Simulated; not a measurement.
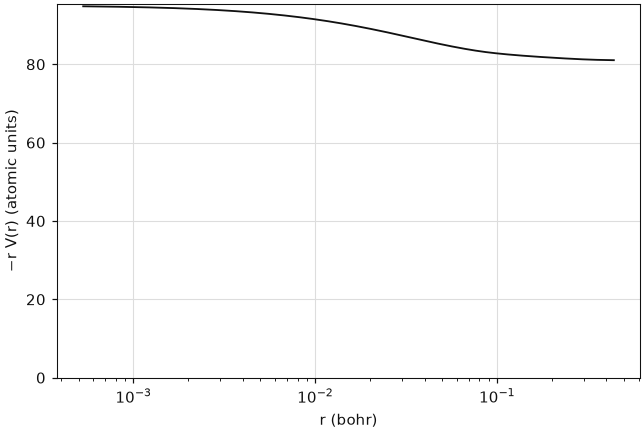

The Am⁸¹⁺ ion in the configuration [Ne] 3s2 3p2 (high spin). The calculation used the in-house radial solver at this level: scalar-relativistic Kohn-Sham, LDA (Slater exchange, Perdew-Wang correlation), spin-polarised, spherical densities, point nucleus.

The plot shows the screened charge −r V(r) of the Kohn-Sham potential of spin up.

### What does the plot show?

Close to the nucleus it reaches 94.8, near the nuclear charge 95. It falls through 88, midway between the nuclear and the ionic charge, at r = 0.026 bohr, and stands at 81.05 at the end of the plot (r = 0.44 bohr); the net charge is +81. The exact potential would level off one unit above the net charge.

Time and hardware: the run behind this took 0.13 s (wall time) on one thread of Arm Neoverse V2. The host was shared, so the time is rough.
